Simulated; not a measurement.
| atom | x (Å) | y (Å) | z (Å) |
| --- | --- | --- | --- |
| C | -2.3536 | 1.3484 | -0.0112 |
| C | -1.7446 | 0.0127 | 0.3766 |
| O | -0.4759 | -0.0981 | -0.2565 |
| Si | 0.4270 | -1.4655 | 0.0105 |
| S | 2.0475 | -1.4886 | -1.3618 |
| Si | 3.0915 | 0.1203 | -0.4344 |
| H | -2.4652 | 1.4202 | -1.0982 |
| H | -3.3346 | 1.4794 | 0.4540 |
| H | -1.7026 | 2.1731 | 0.2979 |
| H | -2.4091 | -0.7963 | 0.0484 |
| H | -1.6350 | -0.0311 | 1.4675 |
| H | -0.4220 | -2.6562 | -0.2257 |
| H | 0.9081 | -1.4888 | 1.4115 |
| H | 3.3929 | -0.2262 | 0.9771 |
| H | 4.3742 | 0.3234 | -1.1517 |
| H | 2.3015 | 1.3733 | -0.5040 |

Theory: SCF hf, Gaussian basis.

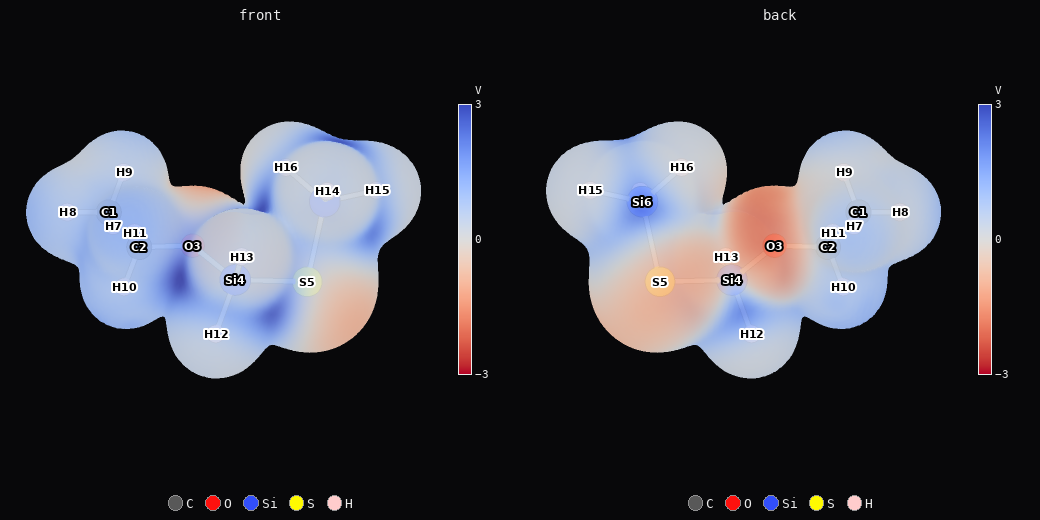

C2H10OSSi2 (SMILES CCO[SiH2]S[SiH3]). The molecular electrostatic potential painted on the density surface at 0.004 e/bohr³, seen from the front and from behind; the colour scale runs from red (negative) to blue (positive).

### Where is the surface potential most negative and most positive?

The most negative region (about −1.8 V) lies over O3, the most positive (about +2.8 V) over Si4 and Si6. O3 is a likely acceptor of a hydrogen bond.

The run behind this (16 atoms in its input) took 2.6 s (wall time) on one thread of Arm Neoverse V2. The host was shared, so the time is rough. The program was a development build.
